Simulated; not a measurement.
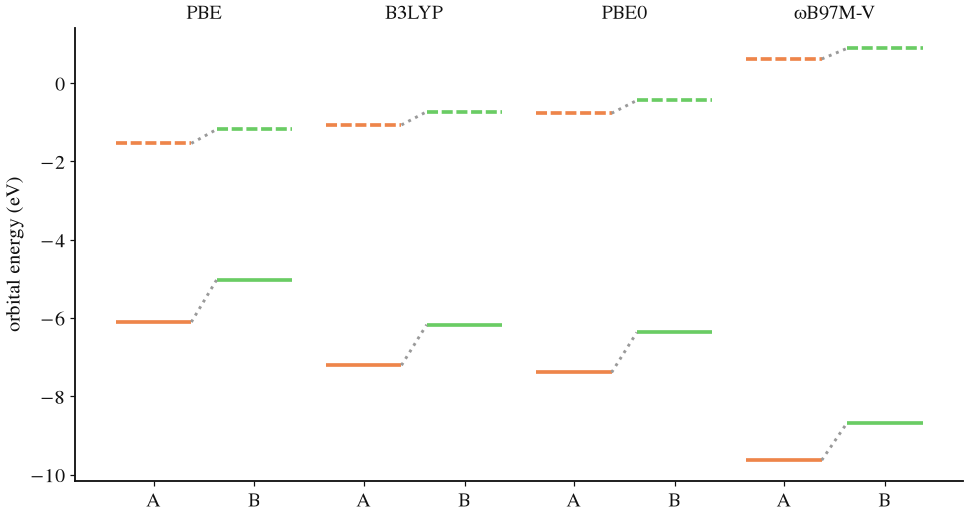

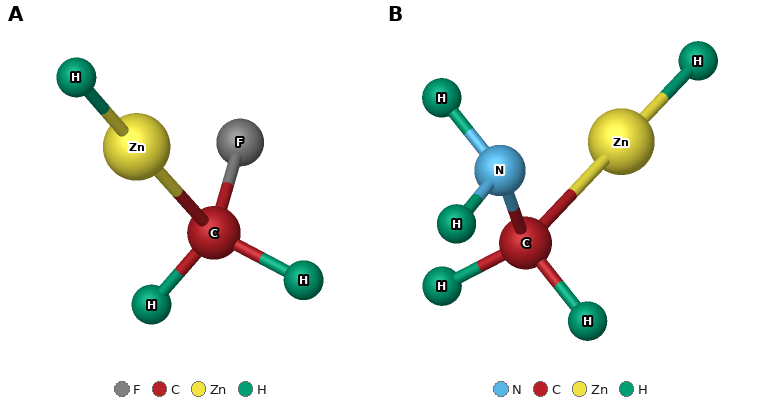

One change: A, CH₃FZn (SMILES F[CH2][ZnH]), becomes B, CH₅NZn (SMILES N[CH2][ZnH]). F on C is replaced by NH₂. HOMO (solid) and LUMO (dashed) computed in def2-TZVPP at PBE0-D4/def2-TZVP geometries, both minima by their frequencies, gas phase. Empty levels above zero depend strongly on the basis.

Q: What does the change do to HOMO and LUMO?

A: PBE: the HOMO rises by 1.08 eV, the LUMO rises by 0.36 eV, and the separation goes from 4.56 to 3.84 eV. B3LYP: the HOMO rises by 1.04 eV, the LUMO rises by 0.34 eV, and the separation goes from 6.14 to 5.44 eV. PBE0: the HOMO rises by 1.02 eV, the LUMO rises by 0.33 eV, and the separation goes from 6.62 to 5.93 eV. ωB97M-V: the HOMO rises by 0.95 eV, the LUMO rises by 0.27 eV, and the separation goes from 10.25 to 9.57 eV.

Q: Do the functionals agree on the effect?

A: They agree on the direction for both levels; the HOMO shift lies between 0.95 and 1.08 eV and the LUMO shift between 0.27 and 0.36 eV, while the separations themselves differ by up to 5.7 eV between functionals.
